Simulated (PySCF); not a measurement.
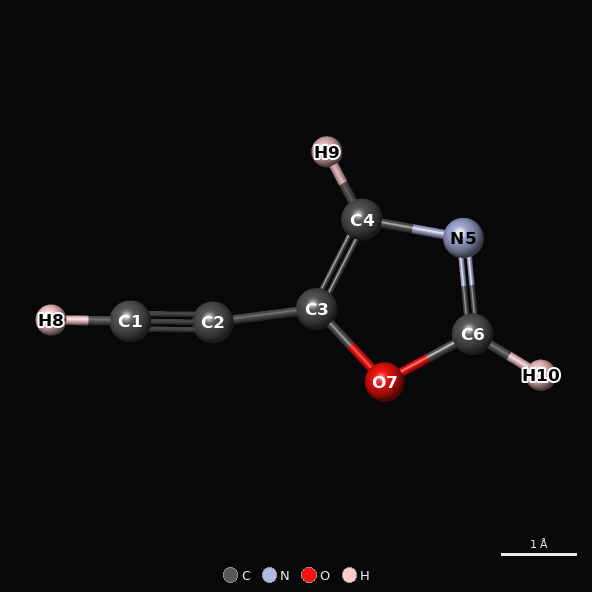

Orthographic view with a scale bar. Geometry: a frame of a GFN2-xTB molecular-dynamics simulation, not a minimum.

Reconstruct the coordinates (Å) as seen: x to the right, y up, z towards the viewer, origin at the mean of the atomic positions.

```xyz
10
C5H3NO
C   -2.63  -0.32   0.36
C   -1.52  -0.34  -0.07
C   -0.13  -0.16  -0.20
C    0.48   1.05  -0.29
N    1.84   0.80  -0.11
C    1.97  -0.49   0.04
O    0.78  -1.14   0.02
H   -3.69  -0.30   0.44
H    0.01   1.95  -0.30
H    2.88  -1.05   0.10
```

Run time: the PBE0/pcSseg-1 NMR shielding run behind this (10 atoms in its input) took 33 s (wall time) on one thread (processor not recorded).
